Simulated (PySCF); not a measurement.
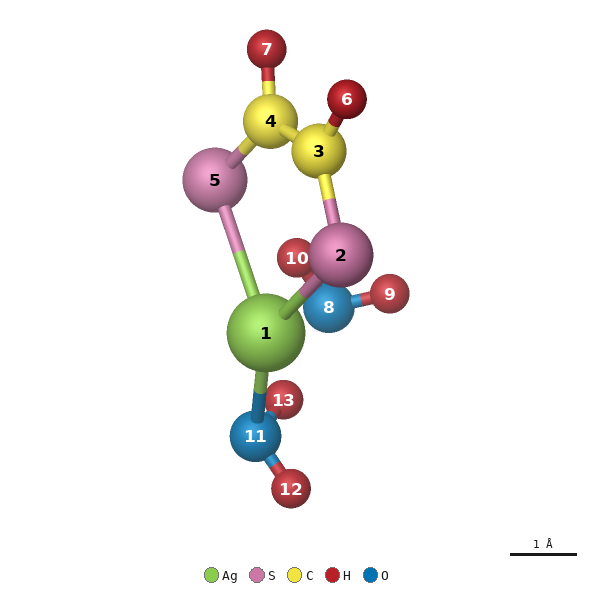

Numbered structure. State: neutral, doublet. The computed structure is the end point of a PBE0-D3(BJ)/def2-SVP optimisation. No frequency run is at hand to confirm it as a minimum. Other spin states may lie lower.

Give these bond angles: S2–Ag1–S5, S2–Ag1–O11, S5–Ag1–O11, Ag1–S2–C3, S2–C3–C4, S2–C3–H6, C4–C3–H6, C3–C4–S5, C3–C4–H7, S5–C4–H7, Ag1–S5–C4, Ag1–O11–H12, Ag1–O11–H13.

| angle | degrees |
| --- | --- |
| S2–Ag1–S5 | 88.9 |
| S2–Ag1–O11 | 154.2 |
| S5–Ag1–O11 | 109.1 |
| Ag1–S2–C3 | 98.0 |
| S2–C3–C4 | 129.8 |
| S2–C3–H6 | 114.8 |
| C4–C3–H6 | 115.4 |
| C3–C4–S5 | 129.3 |
| C3–C4–H7 | 115.0 |
| S5–C4–H7 | 115.7 |
| Ag1–S5–C4 | 93.9 |
| Ag1–O11–H12 | 118.2 |
| Ag1–O11–H13 | 95.2 |

The PBE0-D3(BJ)/def2-SVP geometry optimisation behind this (13 atoms in its input) took 14 min on one thread (processor not recorded).
